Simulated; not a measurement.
A series of calculations on BSiNH7Cl

Part 1: Relaxation

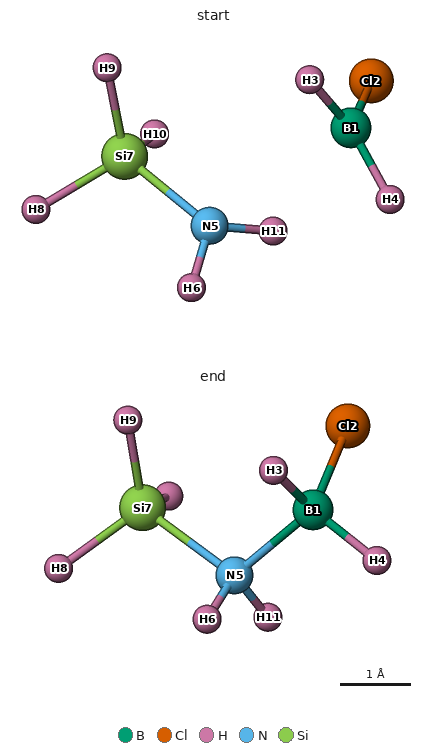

The structure of BSiNH7Cl before (top) and after (bottom) a relaxation, at one scale.

The picture is a ball-and-stick view, seen at a tilt.

The run was meant to prepare an end point of a later path (reaction) calculation, from a guessed geometry; whether the relaxed structure still is that end point isn't judged here.

Computed with RKS B3LYP-D4/def2-SVP.

The input:
```yaml
crystal:
  periodic: [false, false, false]
  atoms:
    - { symbol: B, position_ang: [0.029025, 0.434722, -0.037682] }
    - { symbol: Cl, position_ang: [-0.255646, 0.93403, 1.698123] }
    - { symbol: H, position_ang: [1.145105, 0.522182, -0.460205] }
    - { symbol: H, position_ang: [-0.955397, 0.203117, -0.685117] }
    - { symbol: "N", position_ang: [-0.01556, -2.1214, 0.939975] }
    - { symbol: H, position_ang: [-0.315242, -2.859005, 0.304109] }
    - { symbol: Si, position_ang: [1.194679, -2.454481, 2.173512] }
    - { symbol: H, position_ang: [1.481377, -3.912201, 2.172813] }
    - { symbol: H, position_ang: [2.47365, -1.734487, 1.924731] }
    - { symbol: H, position_ang: [0.67813, -2.055737, 3.503904] }
    - { symbol: H, position_ang: [-0.818521, -1.536942, 1.229938] }
basis:
  gaussian: { orbitals: def2-SVP }
hamiltonian:
  xc: b3lyp
  dispersion: d4
relax:
  f_tol: 0.03
  max_steps: 50
```

Command:
```bash
dft run input.yaml --threads 2 --pin off --max-ram 3072MiB --backend cpu --events-out ev --progress --plain --runs-dir out
```

What changed between the two?

Answer. The largest moves after the best rigid fit, 0.71 Å, are those of B1 and H3. Largest moves by element: B 0.71 Å, H 0.70 Å, N 0.41 Å, Cl 0.41 Å, Si 0.30 Å. Some distances before and after: B1–N5 2.737 → 1.640 Å, B1–Si7 3.820 → 2.910 Å, Cl2–Si7 3.716 → 3.180 Å, N5–Si7 1.760 → 1.844 Å. New bonds form, among them: B1–N5 (2.74 → 1.64 Å). Bond angles that change, for instance: H3–B1–H4 126.0° → 115.6°, H6–N5–Si7 120.2° → 111.5°, H9–Si7–H10 108.6° → 115.2°. Among other motions, groups turn about N5–Si7 by about 30°. The energy falls by 23.4 kcal/mol in 11 geometry steps. The largest force component goes from 1.1 to 0.01 eV/Å.

Limits of the set-up: the start holds two separate molecules, 2.5 Å apart at their closest, whose relative position is a soft coordinate.

Part 2: Relaxation

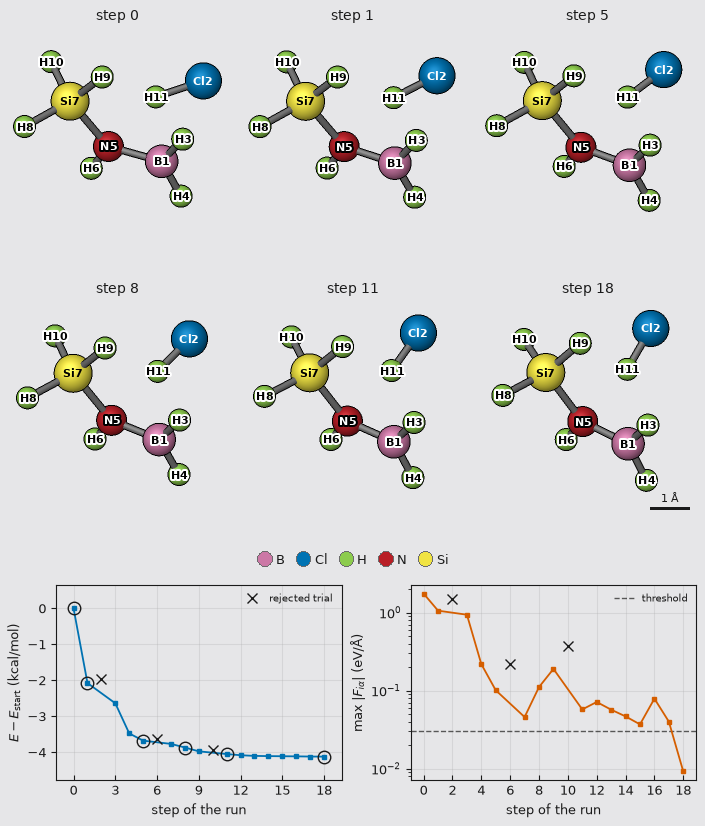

Frames of a relaxation of BSiNH₇Cl, marked on the history of the run. A ball-and-stick model, seen at a tilt.

The run was meant to prepare an end point of a later path (reaction) calculation, from a guessed geometry; whether the relaxed structure still is that end point isn't judged here.

Method: RKS B3LYP-D4/def2-SVP. Set-up: no spin polarisation; force threshold 0.03 eV/Å; at most 50 steps.

Q: What happens along the run?

A: The largest move after the best rigid fit is that of Cl2, 0.89 Å. By element the largest moves are Cl 0.89 Å, H 0.41 Å, B 0.29 Å, Si 0.19 Å, N 0.13 Å. Some distances before and after: B1–N5 1.482 → 1.411 Å, Cl2–H11 1.334 → 1.299 Å, N5–Si7 1.765 → 1.780 Å, Si7–H10 1.493 → 1.488 Å. The energy falls by 4.12 kcal/mol in 15 accepted moves (18 points after the start). The largest force component goes from 1.8 to 0.0092 eV/Å. The line search rejected the trial steps at points 2, 6, 10 of the run, counted from 0. From step 0 to 1: Cl2 moves most (0.20 Å), energy −2.07 kcal/mol. From step 1 to 5: Cl2 moves most (0.27 Å), energy −1.60 kcal/mol. From step 5 to 8: Cl2 moves most (0.15 Å), energy −0.19 kcal/mol. From step 8 to 11: Cl2 moves most (0.23 Å), energy −0.18 kcal/mol. From step 11 to 18: Cl and H atoms move most (0.17 Å), energy −0.07 kcal/mol.

Limits of the set-up: the start holds two separate molecules, 2.3 Å apart at their closest, whose relative position is a soft coordinate.

Part 3: Path

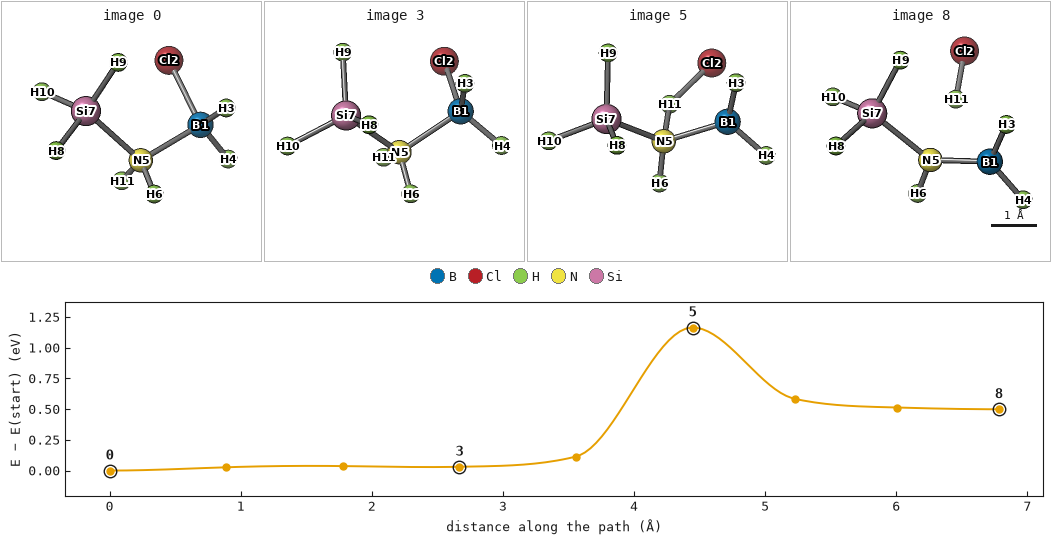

A search for the minimum-energy path of BSiNH₇Cl by the nudged elastic band. Images are numbered from 0 (start) to 8 (end). A ball-and-stick model, seen at a tilt.

Level of theory: RKS B3LYP-D4/def2-SVP. Run with 7 movable images; climbing image; force threshold 0.05 eV/Å; iteration limit 60; starting path through a guess of the saddle point.

Read off the barrier and say what moves.

The highest point, image 5, lies 1.16 eV above the start and 0.67 eV above the end; the end is at +0.50 eV relative to the start. Breaking: B1–Cl2 (1.88 → 2.43 at the top → 3.71 Å), N5–H11 (1.03 → 1.35 at the top → 2.14 Å). Forming: Cl2–H11 (2.98 → 1.53 at the top → 1.30 Å). The band converged in 22 iterations, with a climbing image at the top.

Cost: 5.4 min on 2 threads of Arm Neoverse V2 (shared host), peak memory 0.21 GiB.
